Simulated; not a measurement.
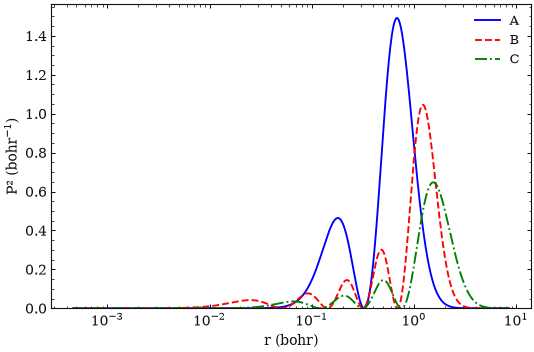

System: Z = 107.8 with 107 electrons, configuration [Rn] 5f14 6d5 7s2 (6d3/2: 4, 6d5/2: 1). Level of theory: Dirac Kohn-Sham, PBEsol, spin-unpolarised, spherical densities, finite nucleus. Computed with the in-house radial solver.

```
Z 107.8
configuration [Rn] 5f14 6d5 7s2
relativity Dirac
functional pbe_sol,pbe_sol
spin unpolarised
j_filling energy
nucleus finite rms 5.9733 fm
c 137.035999084
```

The plot shows the radial probability densities P² (large components) of 6d3/2, 5f7/2 and 6p3/2.

Question: Which curve belongs to which orbital?

Answer: A is 5f7/2; B is 6p3/2; C is 6d3/2. 5f7/2: outer maximum at 0.682 bohr, ⟨r⟩ = 0.820 bohr, 1 node, eigenvalue −45.9 eV; 6p3/2: outer maximum at 1.22 bohr, ⟨r⟩ = 1.37 bohr, 4 nodes, eigenvalue −47.2 eV; 6d3/2: outer maximum at 1.54 bohr, ⟨r⟩ = 1.93 bohr, 3 nodes, eigenvalue −12.9 eV.

Timing: the run behind this needed 0.22 s of wall time on one thread (processor not recorded).
